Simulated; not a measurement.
CH$_{13}$Ge$_{4}$···Cl

```xyz
19

Ge   -0.3431   -0.0611   -0.3133
Ge    1.9990   -0.1144    1.3737
Ge   -0.2584    1.8208   -1.8353
Ge   -2.2723   -0.5772    1.0560
C     0.5147   -1.6775   -1.0627
H     0.6090    0.7514    1.0100
Cl   -0.6294    2.2625    1.4092
H     2.4708    0.8596    2.4534
H     1.6747   -1.4995    1.9413
H     2.9749   -0.1988    0.1958
H    -1.5570    2.6160   -1.7170
H     0.9783    2.6604   -1.5072
H    -0.1122    1.2603   -3.2712
H    -2.8126   -1.9579    0.6112
H    -1.8230   -0.6721    2.5159
H    -3.3395    0.4935    0.8384
H     0.6493   -2.4670   -0.3234
H    -0.1871   -2.0388   -1.8220
H     1.4639   -1.4599   -1.5527
```

A transition-state structure; geometry: PBE0-D4/def2-TZVP.

All numbers below come from RKS PBE0-D4/def2-TZVPP.

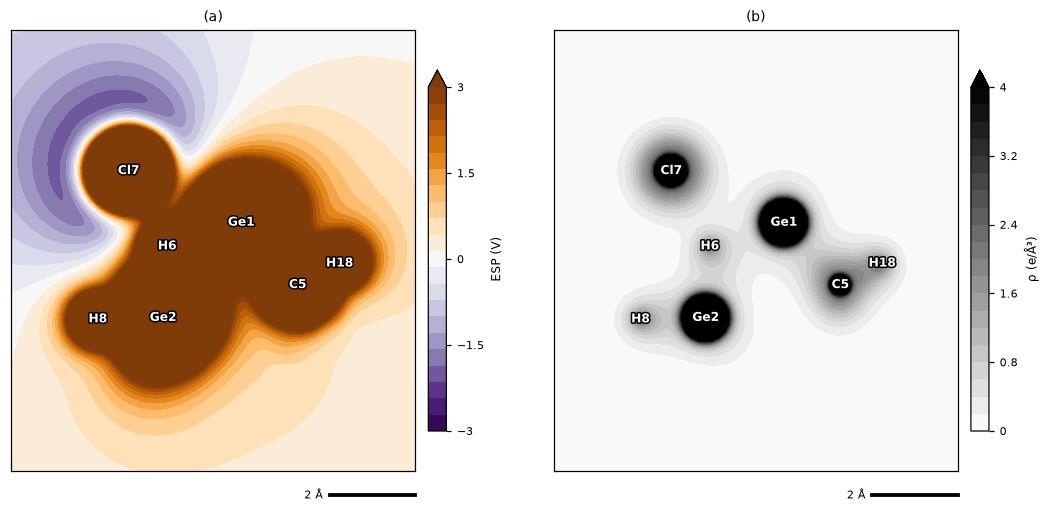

Figure 1. (a) molecular electrostatic potential; (b) total electron density on the plane of atoms H6, Ge2 and H8.

> Interpret the plot.

- Atoms in the plane: Ge, C, H and Cl.
- Cl7···H6 (1.99 Å): the density falls to about 0.34 e/Å³ on the way.
- C–Ge (1.98 Å): the density is about 0.84 e/Å³ at the midpoint.
- C–H (1.10 Å): ρ is about 1.9 e/Å³ halfway.
- Ge–H (1.53 Å): ρ is about 1.1 e/Å³ halfway.
- Outside the dense part of the complex the potential is most negative (−2.0 V) near Cl7.

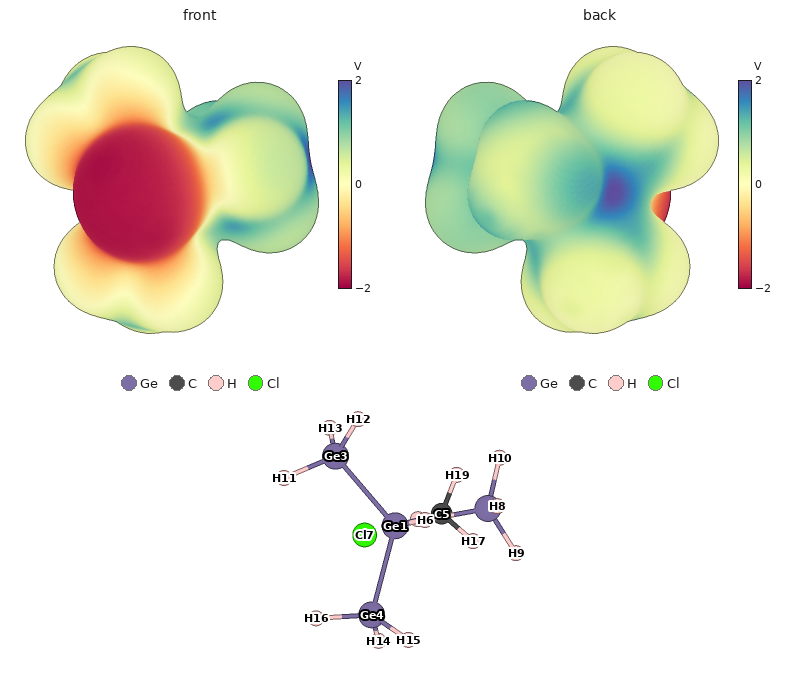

Figure 2. The electrostatic potential painted on the density surface at 0.002 e/bohr³, seen from the front and from behind; the colour scale runs from red (negative) to blue (positive). The bare structure is drawn below in the same view.

> Where is the surface potential most negative and most positive?

The most negative region (about −1.9 V) lies over Cl7, the most positive (about +1.9 V) over Ge1 and Ge2.

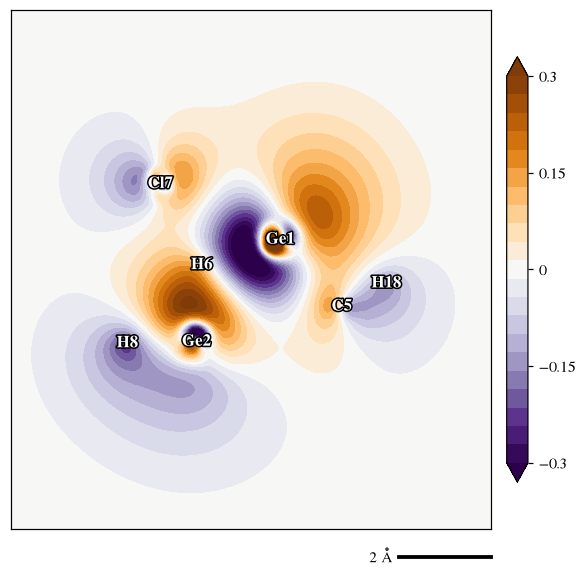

Figure 3. The LUMO on the plane of atoms H6, Ge2 and H8 (values in Å⁻³ᐟ²; the overall sign is arbitrary).

> What is the character of this orbital?

Its weight (Hirshfeld) is mainly on Ge1 (about 35 %), Ge2 (about 25 %), Ge3 (about 5 %) and Ge4 (about 5 %). Its energy is −2.16 eV.

The PBE0-D4/def2-TZVPP run behind this (19 atoms in its input) took 7 s on one NVIDIA H100 GPU, with 5 threads of AMD EPYC 7R13. The command was `dft run in.yaml --threads 5 --pin off --events-out ev --progress --plain --max-ram 66560MiB --backend cuda --devices 0, --max-vram 37GiB`. The host and GPU were shared, and the program was a development build.
